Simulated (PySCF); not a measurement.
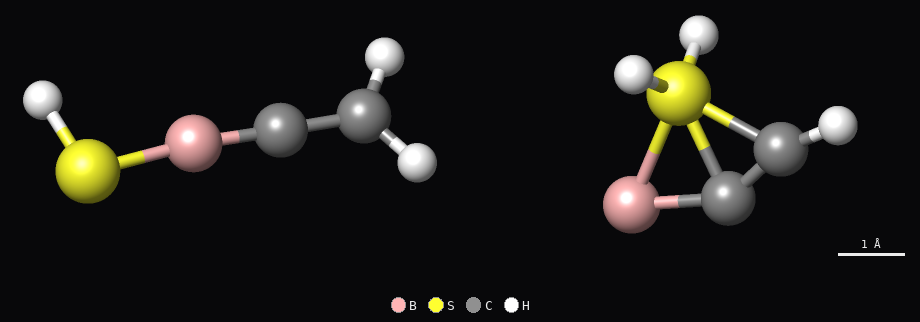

Two geometries of C₂H₃BS, drawn at one scale. One is the start of a relaxation, the other its converged end. A ball-and-stick model, seen at a tilt.

The calculation used RKS PBE-D4/def2-SVP, density fitting (PySCF). 

### Which one is relaxed?

The left one is the relaxed one. It is one of the separated reactants of a reaction. The largest move after the best rigid fit is that of the S atom, 2.50 Å. By element the largest moves are S 2.50 Å, H 2.24 Å, B 1.57 Å, C 1.12 Å. Some distances before and after: H–S 1.360 → 5.150 Å, C–S 1.835 → 4.445 Å, C–H 2.593 → 1.109 Å, C–S 1.766 → 3.116 Å. New bonds form, among them: C–H (2.59 → 1.11 Å). Bonds break, among them: C–S (1.77 → 3.12 Å), C–S (1.84 → 4.44 Å), H–S (1.36 → 5.15 Å). Among the angles between lasting bonds that change: S–B–C 56.9° → 173.5°, C–C–H 162.1° → 122.3°, B–C–C 145.2° → 178.9°. After 66 geometry steps the energy has fallen by 1037.8 kJ/mol.

Time and hardware: the PySCF run behind this (7 atoms in its input) needed 3.9 min of wall time on 2 threads of AMD EPYC 9R45. The host was shared with other jobs, which can slow a run.
